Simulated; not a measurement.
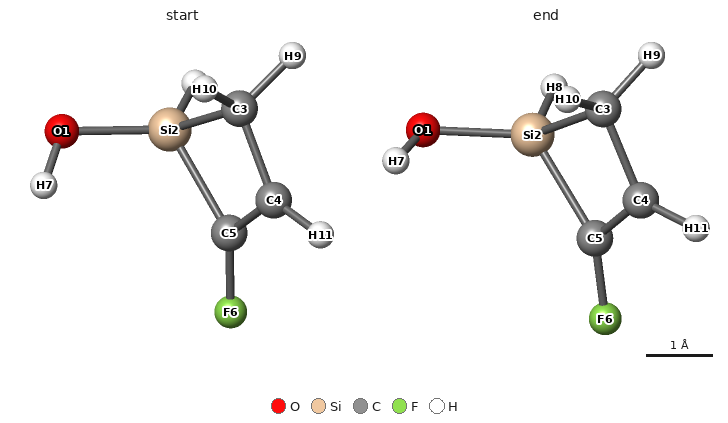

The structure of C₃H₅FOSi (coarse preliminary run) before (left) and after (right) a relaxation, at one scale.

The picture is a ball-and-stick view, seen at a tilt.

The start comes from a force field.

These are results of RKS PBE-D4/def2-SVP, not measurements.

Input
```yaml
crystal:
  periodic: [false, false, false]
  atoms:
    - {symbol: O, position_ang: [-0.324500, -2.024100, -1.058800]}
    - {symbol: Si, position_ang: [-0.494300, -0.936000, 0.205200]}
    - {symbol: C, position_ang: [1.005000, 0.085000, 0.604500]}
    - {symbol: C, position_ang: [0.385500, 1.345500, 0.083000]}
    - {symbol: C, position_ang: [-0.890500, 0.819800, -0.282500]}
    - {symbol: F, position_ang: [-1.991200, 1.410500, -0.799000]}
    - {symbol: H, position_ang: [-0.305400, -1.562100, -1.943200]}
    - {symbol: H, position_ang: [-1.203400, -1.463200, 1.355700]}
    - {symbol: H, position_ang: [1.288200, 0.115500, 1.726900]}
    - {symbol: H, position_ang: [1.934400, -0.214200, 0.086200]}
    - {symbol: H, position_ang: [0.661600, 2.366200, 0.042500]}
basis:
  gaussian: {orbitals: def2-SVP}
hamiltonian: {xc: pbe, dispersion: d4}
relax: {f_tol: 0.03, max_steps: 200}
```

Launched with:
```bash
dft run in.yaml --threads 4 --pin off --events-out ev --progress --plain --max-ram 10444MiB
```

### Describe what moved and what it gained.

H7 moves most after the best rigid fit: 0.42 Å. Largest moves by element: H 0.42 Å, F 0.23 Å, O 0.21 Å, C 0.14 Å, Si 0.08 Å. Near-neighbour distances that change, for instance: C4–C5 1.428 → 1.361 Å, Si2–C3 1.857 → 1.922 Å, C4–H11 1.058 → 1.106 Å, Si2–H8 1.451 → 1.498 Å. Bond angles that change, for instance: O1–Si2–H8 114.3° → 103.2°, C3–C4–H11 135.8° → 126.1°, C3–C4–C5 98.6° → 106.4°. Among other motions, torsion angles change about O1–Si2 by about 30°. The energy falls by 11.9 kcal/mol in 8 accepted moves (9 points after the start). The largest force component goes from 4.4 to 0.012 eV/Å. The line search rejected the trial step at point 8 of the run, counted from 0.

Time and hardware: the run behind this (11 atoms in its input) took 15 s of wall time on 4 threads of Arm Neoverse V1. The host was shared with other jobs. The program was a development build.
